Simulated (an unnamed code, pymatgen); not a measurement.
# What does BiB₂ look like in a diffractometer?

```cif
data_sample
_cell_length_a 3.18862
_cell_length_b 3.18862
_cell_length_c 4.76655
_cell_angle_alpha 90.0000
_cell_angle_beta 90.0000
_cell_angle_gamma 120.0000
_space_group_name_H-M_alt 'P6/mmm'
_space_group_IT_number 191
loop_
_space_group_symop_operation_xyz
  'x,y,z'
  '-x,-y,-z'
  'x-y,x,z'
  '-x+y,-x,-z'
  '-y,x-y,z'
  'y,-x+y,-z'
  '-x,-y,z'
  'x,y,-z'
  '-x+y,-x,z'
  'x-y,x,-z'
  'y,-x+y,z'
  '-y,x-y,-z'
  '-y,-x,-z'
  'y,x,z'
  '-x,-x+y,-z'
  'x,x-y,z'
  '-x+y,y,-z'
  'x-y,-y,z'
  'y,x,-z'
  '-y,-x,z'
  'x,x-y,-z'
  '-x,-x+y,z'
  'x-y,-y,-z'
  '-x+y,y,z'
loop_
_atom_site_label
_atom_site_type_symbol
_atom_site_fract_x
_atom_site_fract_y
_atom_site_fract_z
_atom_site_occupancy
  Bi1 Bi 0.000000 0.000000 0.000000 1
  B1 B 0.666667 0.333333 0.500000 1
```

The structure is made up (other elements in a known structure type) and was relaxed with DFT (PBE) in that symmetry; it need not be stable.

Q: Which lines appear with Mo Kα1 X-rays, λ = 0.7093 Å between 2° and 60°, and how strong are they (the 25 strongest lines; no thermal factor)?

```tsv
2θ (°)	d (Å)	I	hkl
8.534	4.7665	64.2	001
14.758	2.7614	61.5	100
17.071	2.3894	100.0	101
17.116	2.3833	17.8	002
22.672	1.8042	41.1	102
25.706	1.5943	17.5	110
27.131	1.5120	23.4	111
29.768	1.3807	9.5	200
29.846	1.3772	21.3	103
31.022	1.3262	19.0	201
31.047	1.3251	20.1	112
34.537	1.1947	12.2	202
36.737	1.1254	9.4	113
37.827	1.0941	9.2	104
39.729	1.0437	7.8	210
39.790	1.0422	8.8	203
40.711	1.0196	16.4	211
43.548	0.9561	11.6	212
43.624	0.9545	6.9	114
46.299	0.9021	4.7	204
46.353	0.9011	5.3	105
47.977	0.8723	9.5	213
48.790	0.8587	4.7	302
53.706	0.7851	5.6	214
55.939	0.7562	5.5	311
```

The strongest lines are 101 at 17.07°, 001 at 8.53° and 100 at 14.76°. Calculated with pymatgen: kinematic powder X-ray diffraction, neutral independent atoms without anomalous dispersion, Lorentz-polarisation factor of an unpolarised beam without monochromator.

Intensity goes as |F|² × multiplicity × Lorentz-polarisation factor, with F = Σ f exp(−B s²) × Σ exp 2πi(hx + ky + lz) over the elements, s = sin θ/λ (f in electrons):

| hkl | s (Å⁻¹) | Bi: f·T × phase sum | B: f·T × phase sum | abs F | m | LP | I |
| --- | --- | --- | --- | --- | --- | --- | --- |
| 101 | 0.209 | 69.48 × (1.00) | 2.61 × (1.00) | 72.1 | 12 | 87.8 | 100.0 |
| 001 | 0.105 | 78.05 × (1.00) | 3.98 × (-2.00) | 70.1 | 2 | 358.3 | 64.2 |
| 201 | 0.377 | 57.02 × (1.00) | 1.73 × (1.00) | 58.7 | 12 | 25.2 | 19.0 |

For 101, |F| is 97 % of what all atoms in phase would give; for 201 it is 97 %.

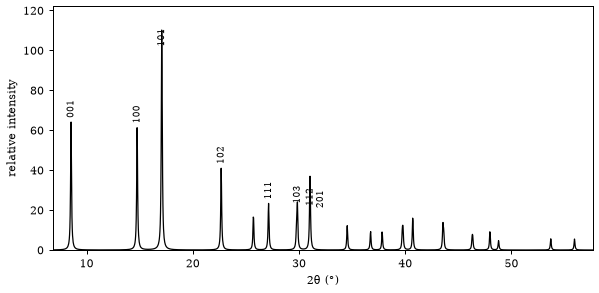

The lines, drawn with a common width; the strongest carry their indices.

Q: Which lines appear with neutrons of λ = 1.909 Å (absorption by B left out) between 5° and 150°, and how strong are they (lines of intensity 0.5 or more; isotropic B of 0.95 Å² (Bi) and 2.29 Å² (B))?

```tsv
2θ (°)	d (Å)	I	hkl
23.103	4.7665	1.3	001
40.444	2.7614	4.4	100
47.090	2.3894	100.0	101
47.219	2.3833	31.1	002
63.880	1.8042	4.4	102
73.552	1.5943	39.9	110
87.468	1.3807	1.6	200
87.751	1.3772	32.9	103
92.064	1.3262	30.7	201
92.158	1.3251	55.0	112
106.058	1.1947	3.1	202
106.451	1.1916	7.7	004
121.477	1.0941	3.2	104
132.274	1.0437	3.6	210
132.658	1.0422	25.7	203
138.841	1.0196	54.6	211
```

The strongest lines are 101 at 47.09°, 112 at 92.16° and 211 at 138.84°. Calculated with pymatgen: kinematic powder neutron diffraction, constant wavelength, bound coherent scattering lengths of natural elements, Lorentz factor 1/(sin² θ cos θ), nuclear scattering alone.

Intensity goes as |F|² × multiplicity × Lorentz factor, with F = Σ b exp(−B s²) × Σ exp 2πi(hx + ky + lz) over the elements, s = sin θ/λ (b in fm):

| hkl | s (Å⁻¹) | Bi: b·T × phase sum | B: b·T × phase sum | abs F | m | L | I |
| --- | --- | --- | --- | --- | --- | --- | --- |
| 101 | 0.209 | 8.18 × (1.00) | 4.79 × (1.00) | 13.0 | 12 | 6.8 | 100.0 |
| 104 | 0.457 | 7.00 × (1.00) | 3.29 × (-1.00) | 3.7 | 12 | 2.7 | 3.2 |
| 100 | 0.181 | 8.27 × (1.00) | 4.92 × (-1.00) | 3.4 | 6 | 8.9 | 4.4 |

For 101, |F| is 73 % of what all atoms in phase would give; for 100 it is 19 %.

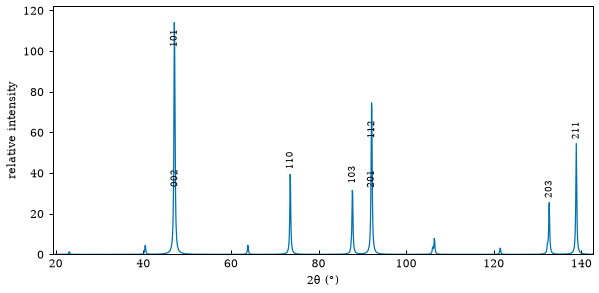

The lines, drawn with a common width; the strongest carry their indices.

Scattering powers: Bi Z = 83, b = 8.532 fm and B Z = 5, b = 5.3 fm.

Natural B absorbs thermal neutrons strongly, which the calculation leaves out; a real measurement needs a thin or isotope-enriched sample.

Wall times of the underlying runs (BiB2), all on 4 threads of Arm Neoverse V2, shared host:

| program | run | level | atoms | k-mesh | cutoff | wall time |
| --- | --- | --- | --- | --- | --- | --- |
| pymatgen | X-ray powder pattern | – | – | – | – | 1.2 s |
| pymatgen | neutron powder pattern | – | – | – | – | 1.2 s |
| unnamed code | cell relaxation | PBE | 3 | 8×8×7 | 420 eV | 5.3 s |

[Logs are printed without paths, hosts, clocks, repeated set-up lines and the standing remarks that a program may print on its own settings, such as how far it seeks lower states.]

[A formula made up here can match a known compound.]
